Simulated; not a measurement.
Run report: Mo2N, single-point calculation

System: Mo2N (slab, 6 atoms in the cell).
Method: DFT, PBE, dispersion d3bj, plane waves, PAW, no spin polarisation.

Figures and captions count atoms from 1; the log counts them from 0 in places.

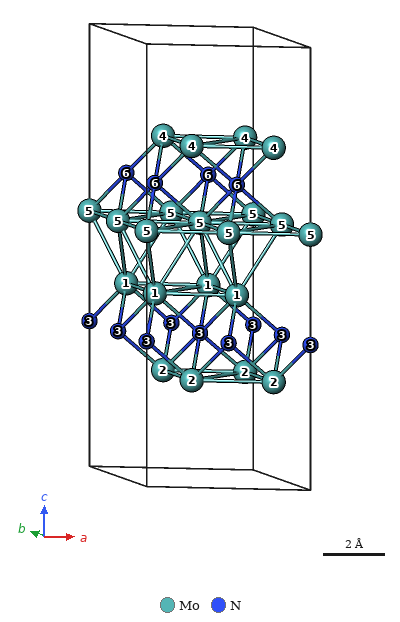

Figure 1. The structure as given in the input (ball-and-stick view of the 2 × 2 repeat of the cell, with the vacuum cut short, seen slightly off an axis; atoms are numbered from 1 in the order of the input). An atom can appear more than once, as a periodic image. Near neighbours in the periodic cell (some may lie outside the picture): Mo has 9 Mo at 2.77 to 2.81 Å and 3 N at 2.13 Å; Mo has 6 Mo at 2.77 Å and 3 N at 2.11 Å; N has 6 Mo at 2.11 to 2.13 Å.

Input:
```yaml
crystal:
  lattice:
    - [2.7716423257, 0.0, 0.0]
    - [-1.3858211628, 2.4003126643, 0.0]
    - [0.0, 0.0, 43.8846779393]
  atoms:
    - { symbol: Mo, position: [0.3333333333, 0.6666666667, 0.4737406008] }
    - { symbol: Mo, position: [0.6666666667, 0.3333333333, 0.4102913552] }
    - { symbol: "N", position: [0.0, 0.0, 0.4417313804] }
    - { symbol: Mo, position: [0.6666666667, 0.3333333333, 0.5897087101] }
    - { symbol: Mo, position: [0.0, 0.0, 0.5262593442] }
    - { symbol: "N", position: [0.3333333333, 0.6666666667, 0.5582686094] }
  periodic: [true, true, false]
basis:
  ecutwfc: 420
kpoints:
  mp_grid: { grid: [18, 18, 1] }
hamiltonian:
  xc: pbe
  dispersion: d3bj
scf:
  occupations: { method: gaussian, width: 0.1 }
  lower_state_search: light
output:
  forces: true
  eigenvalues: true
  stress: true
```

Machine: 2 threads of AMD EPYC (Zen 3), 32 GiB of memory available, shared host.

Launched with:
```bash
dft run input.yaml --threads 2 --pin off --max-ram 5120MiB --backend cpu --events-out ev --progress --plain --runs-dir out
```

Log:
```
Warning: the atoms were moved onto the symmetric positions of the space group found under crystal.symmetry.tolerance 1.0e-5 (fractional; no operation is sought that the atoms, as they stand in a round, miss by more than twice it, and no atom is moved by as much as it), and the run uses the moved positions. Before a round's move an operation carried an atom to 2.86e-6 Å from where it should land, the largest such distance. Atom 1 (counting from 0) moved farthest, by 1.43e-6 Å; the longest move in fractions of the cell, of whichever atom, is 3.3e-3 of the tolerance, in 1 round. To run the atoms as typed, lower crystal.symmetry.tolerance until the operations that they miss are no longer found, or set crystal.symmetry.detect: false (a key that needs symmetry detection or time reversal refuses this as the deck is read). The positions used, in the order of the run's atom list: position: [0.3333333333333333, 0.6666666666666666, 0.4737406283]; position: [0.6666666666666666, 0.3333333333333333, 0.41029132255]; position: [0.0, 0.0, 0.4417313855]; position: [0.6666666666666666, 0.3333333333333333, 0.58970867745]; position: [0.0, 0.0, 0.5262593717]; position: [0.3333333333333333, 0.6666666666666666, 0.5582686145]; The lattice was moved too: crystal.lattice keeps the space group found at crystal.symmetry.tolerance 1.0e-5 only nearly: the operation that it misses by the most changes a squared length by the fraction 4.94e-11. The run uses the lattice that is a stretch of the typed one, with no rotation, onto the one that keeps every operation to a double's rounding (on a very oblique basis the stretch itself rounds by more); the deck's lattice vector that moved farthest moved by 3.68e-11 Å. To run the lattice as typed, set crystal.symmetry.detect: false, as for the atoms. crystal.lattice made exact, in Å and degrees: [[2.7716423257228726, -2.8867496472444448e-11, 0.0], [-1.3858211628364363, 2.400312664294625, 0.0], [0.0, 0.0, 43.8846779393]]. Pasted over the deck's crystal.lattice, beside positions in fractional coordinates, it runs the same cell (given as lengths and angles, that cell in the form's own orientation, a rigid turn of the misfit's size from the one run here, for which a checkpoint.post_process_only pass over this run's state can be refused: where this run relaxes nothing, give such a pass this deck's own crystal.lattice, as typed; behind a relaxation, as crystal.lattice, the state's own cell, identity.cell in its checkpoint.json), and a matrix so pasted ends this notice, except on a very skew basis of the lattice, where the rounding of the pasted numbers themselves can read as a misfit: the cell is then moved again, and that move is told again. The lattice as run is in this notice's lattice.as_run_ang field (Run.prep()["deck_notices"] in Python, the deck_notice line of an events file, deck_notices of dft run --dry-run=json, or deck_notices in record.json in the deck's checkpoint.write directory).
Engine: dft, x86_64-unknown-linux-gnu
Pseudopotentials: kind: paw
Pseudopotential: Mo, paw, valence charge 14, recommended cutoff 420 eV (normal), Mo.paw
Pseudopotential: N, paw, valence charge 5, recommended cutoff 420 eV (normal), N.paw
Functional definition: PBE
  parameter kappa = 0.804
  parameter beta = 0.06672455060314922
  exchange = pbe_x(kappa = kappa, mu = beta*pi^2/3)
  correlation = pbe_c(beta = beta)
Crystal: 6 atoms, lattice volume = 291.956 Å³
Basis set: ecut = 420 eV, 5763 PW (Γ), exchange–correlation on 40×40×600 points (8 copies of the dense FFT grid, shifted against one another)
Bands: 40, of which v1, the nominal top of the filled ones, is band 33 counted from 1 (32 counted from 0)
Symmetry: 12 space group operations
Space group: P-3m1 (ITA 164), of the structure as read, at distance tolerance 6.6e-5 Å
k-points: 37 of 324
Non-local potential: Mo, projectors of the file, l = 0: 3, l = 1: 2, l = 2: 2, l = 3: 1
Non-local potential: N, projectors of the file, l = 0: 2, l = 1: 2, l = 2: 1
PAW form: soft (Blöchl's): semilocal exchange-correlation on the pseudo side does not see the compensation charge
PAW one-centre angular grid: Mo, 590 points (default); XC on 64 Gauss nodes
PAW one-centre angular grid: N, 110 points (default); XC on 64 Gauss nodes
Initial density: superposition of atomic densities (neutral atoms: chi_scale 0, normalization atom), corrected by the library's trained network
Initial wavefunctions: pseudopotential atomic-orbital guess
Functional: x = pbe(κ = 0.804, μ = 0.2195149727645171), c = pbe(β = 0.06672455060314922)
SCF iter   1: F=—  HF=-20593.197697 eV  |F-HF|=—  |Δ(HF+E_count)|=         —  Δρ=1.13e-2  dr2=4.65e0  ethr=1.77e-3  ⟨swp⟩=11.1  Hψ=10129  notcnv=0
preconditioner: auto → LDOS  [metal: Δε(μ)=0.006 eV  Ē_g=6.890 eV  σ=0.100 eV  W_gap=0.03  n_scr=28 (ndim 8)  ℏωp=12.7 eV  f_vac=0.717  D(μ)=6.25/eV (n_scr^D=26)  β→1.0]
SCF iter   2: F=—  HF=-20593.073157 eV  |F-HF|=—  |Δ(HF+E_count)|=   1.25e-1  Δρ=3.74e-3  dr2=2.07e-1  ethr=1.77e-3  ⟨swp⟩=2.9  Hψ=2220  notcnv=0  defer=68
SCF iter   3: F=—  HF=-20593.070471 eV  |F-HF|=—  |Δ(HF+E_count)|=   2.69e-3  Δρ=1.64e-3  dr2=2.47e-2  ethr=3.14e-4  ⟨swp⟩=3.4  Hψ=2929  notcnv=0  defer=70
SCF iter   4: F=—  HF=-20593.067615 eV  |F-HF|=—  |Δ(HF+E_count)|=   2.86e-3  Δρ=4.76e-4  dr2=1.32e-3  ethr=3.74e-5  ⟨swp⟩=3.7  Hψ=3306  notcnv=0  defer=70
SCF iter   5: F=—  HF=-20593.067539 eV  |F-HF|=—  |Δ(HF+E_count)|=   7.58e-5  Δρ=1.34e-4  dr2=8.90e-5  ethr=1.99e-6  ⟨swp⟩=3.6  Hψ=3449  notcnv=0  defer=70
SCF iter   6: F=—  HF=-20593.067543 eV  |F-HF|=—  |Δ(HF+E_count)|=   3.78e-6  Δρ=3.80e-5  dr2=7.44e-6  ethr=1.35e-7  ⟨swp⟩=3.4  Hψ=3350  notcnv=0  defer=69
SCF iter   7: F=—  HF=-20593.067548 eV  |F-HF|=—  |Δ(HF+E_count)|=   5.29e-6  Δρ=1.68e-5  dr2=1.31e-6  ethr=1.13e-8  ⟨swp⟩=3.6  Hψ=3424  notcnv=0  defer=69
SCF iter   8: F=—  HF=-20593.067548 eV  |F-HF|=—  |Δ(HF+E_count)|=   1.63e-7  Δρ=4.91e-6  dr2=1.20e-7  ethr=1.99e-9  ⟨swp⟩=3.5  Hψ=3221  notcnv=0  defer=69
SCF iter   9: F=-20593.067548 eV  HF=-20593.067548 eV  |F-HF|=5.22e-9  |Δ(HF+E_count)|=   5.42e-8  Δρ=1.16e-6  dr2=5.66e-9  ethr=1.52e-10  ⟨swp⟩=17.5  Hψ=9729  notcnv=0
SCF 1 converged in 9 iterations: F = -20593.067548 eV  dr2 = 5.66e-9
  greatest PAW one-centre occupation: 0.998 electrons in one spin orbital (limit 2), on the Mo atom at site 4 (counted from 0), in its partial waves of l = 0
SCF converged after 9 iterations
Free energy (F): -20593.067548 eV
Harris-Foulkes:  -20593.067548 eV  (|F-HF|=5.22e-9)
Internal energy: -20593.042799 eV  (E = F + TS)
E sigma→0 (E₀):  -20593.055174 eV
Entropy (-TS):   -0.024749 eV (-4.125 meV/atom)
Fermi energy:    -5.038168 eV
--- Per-component energies (eV) ---
  E_band       = -1859.232194
  E_kinetic    = 2036.402687
  E_local      = -456168.690714  (includes V_loc(G=0)·N_el)
  E_nonlocal   = 663.321430
  E_hartree    = 226647.678142
  E_xc         = -855.864008
  E_vxc        = -1071.361024  (∫ρ·V_xc dr)
  E_paw        = -13060.023423  (= ΣΔE_a)
  E_vpaw       = -614.270780  (= ΣTr[D̂ρ^β])
  E_aug_tail   = 0.000422  (compensation charges beyond the density's cutoff)
  E_ewald      = 220146.869026
  E_disp       = -2.736359  (pairwise vdW)
  E_smearing   = -0.024749  (= −TS)
  E_closure    = -0.000000  (closes the sum)
  Σ components = -20593.067548   (vs F -20593.067548, Δ=0.00e0)
--- Forces (eV/Å), atoms counted from 1 ---
  atom   1  Mo     0.00000000     0.00000000    -0.00135006
  atom   2  Mo     0.00000000     0.00000000     0.00089638
  atom   3  N     -0.00000000    -0.00000000    -0.00092048
  atom   4  Mo    -0.00000000    -0.00000000    -0.00089638
  atom   5  Mo     0.00000000    -0.00000000     0.00135006
  atom   6  N      0.00000000     0.00000000     0.00092048
  max |Σ_I F_I| component: 1.39e-17 eV/Å
--- 2D stress c σ (N/m, compression-positive) ---
       14.451826       0.000000       0.000000
       -0.000000      14.451826       0.000000
        0.000000       0.000000       0.000000
  P = ½ c Tr σ = 14.4518 N/m
--- Band table (eV; the first three rows and the last of 37) ---
  k-point 0: bands = ["-66.6048", "-66.5987", "-66.5673", "-66.4518", "-41.1994", "-40.9723", "-40.8058", "-40.3464", "-39.9954", "-39.9954", "-39.9584", "-39.9584", "-39.9569", "-39.9569", "-39.9087", "-39.9087", "-22.1684", "-22.0643", "-13.1951", "-13.0000", "-9.8536", "-9.8536", "-9.7486", "-9.7486", "-9.5032", "-9.3558", "-7.3084", "-6.4288", "-6.4288", "-6.3856", "-6.3856", "-6.0698", "-6.0285", "-5.7565", "-5.4260", "-5.0762", "-5.0762", "-4.5739", "-4.5739", "-4.0903"]
  k-point 1: bands = ["-66.5987", "-66.5929", "-66.5610", "-66.4467", "-41.1872", "-40.9652", "-40.8004", "-40.3505", "-40.0306", "-40.0062", "-39.9982", "-39.9956", "-39.9675", "-39.9653", "-39.9489", "-39.9160", "-22.1337", "-22.0359", "-13.1036", "-12.9196", "-10.0665", "-9.9054", "-9.8452", "-9.7466", "-9.4088", "-9.2385", "-7.3324", "-6.7340", "-6.5875", "-6.3288", "-6.2871", "-6.0372", "-6.0198", "-5.9594", "-5.3287", "-5.1419", "-5.0688", "-4.5795", "-4.5758", "-4.0631"]
  k-point 2: bands = ["-66.5812", "-66.5763", "-66.5427", "-66.4323", "-41.1518", "-40.9454", "-40.7853", "-40.3706", "-40.1282", "-40.1113", "-40.1025", "-40.0610", "-40.0367", "-39.9938", "-39.9897", "-39.9371", "-22.0358", "-21.9552", "-12.8542", "-12.7037", "-10.5467", "-10.3183", "-9.8320", "-9.7544", "-9.1577", "-9.0049", "-7.5217", "-7.1749", "-6.9938", "-6.3236", "-6.0960", "-6.0546", "-5.9961", "-5.9878", "-5.2033", "-5.1942", "-5.0142", "-4.6116", "-4.5860", "-3.9781"]
  k-point 36: bands = ["-66.3786", "-66.3786", "-66.2911", "-66.2911", "-40.9755", "-40.9755", "-40.9287", "-40.8525", "-40.8525", "-40.8067", "-40.8067", "-40.7548", "-40.6244", "-40.5970", "-40.3816", "-40.3816", "-21.0137", "-21.0137", "-12.6252", "-12.5079", "-12.5079", "-12.3215", "-11.7472", "-11.7472", "-8.2766", "-7.7704", "-7.7704", "-6.5893", "-6.5893", "-6.5187", "-6.5187", "-5.7236", "-4.9337", "-3.8805", "-3.7987", "-3.7987", "-3.4308", "-2.6455", "-2.6455", "-2.1268"]
```

Results in brief:

- outcome: converged
- electrons treated: 66
- free energy: −20593.0675 eV
- Fermi energy: −5.038 eV
- gap on the k-point mesh: none (metallic)
- largest force (length of the vector): 0.001 eV/Å
- wall time: 11 s (CPU time 21 s)
- peak memory: 0.75 GiB

Remarks:

Settings chosen away from the usual ones: scf.lower_state_search set to light. Warnings of the run: the structure was made exactly symmetric.
